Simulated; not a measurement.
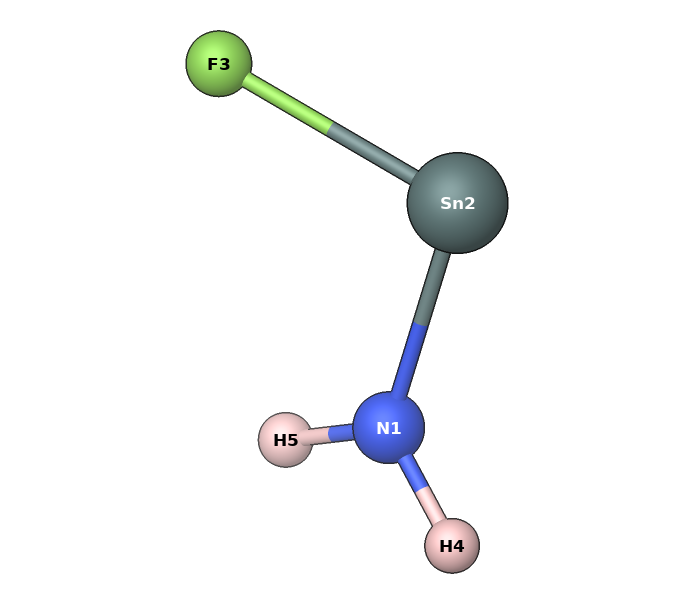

The picture comes from a calculation with the program.

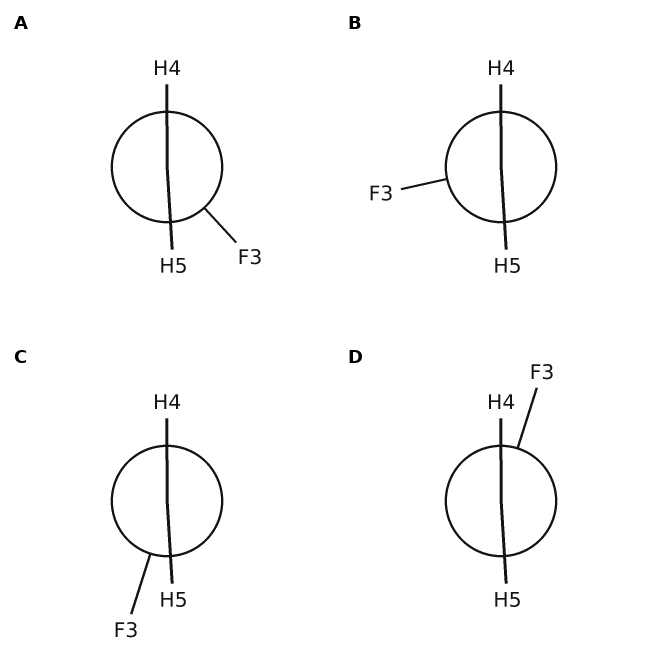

Distant atoms are faded towards the background colour. Bonds that would overlap in a projection are set slightly apart. Geometry: atoms displaced at random (about 0.12 Å) from a stationary point of PBE0-D4.

Which Newman projection shows the view along N1–Sn2, with N1 in front?

Answer. C. The torsion angle H4–N1–Sn2–F3 is −162°, antiperiplanar (anti).

Run time: the PBE-D4/def2-TZVPP run behind this (5 atoms in its input) needed 2.7 s of wall time on 2 threads (processor not recorded). The program was a development build.
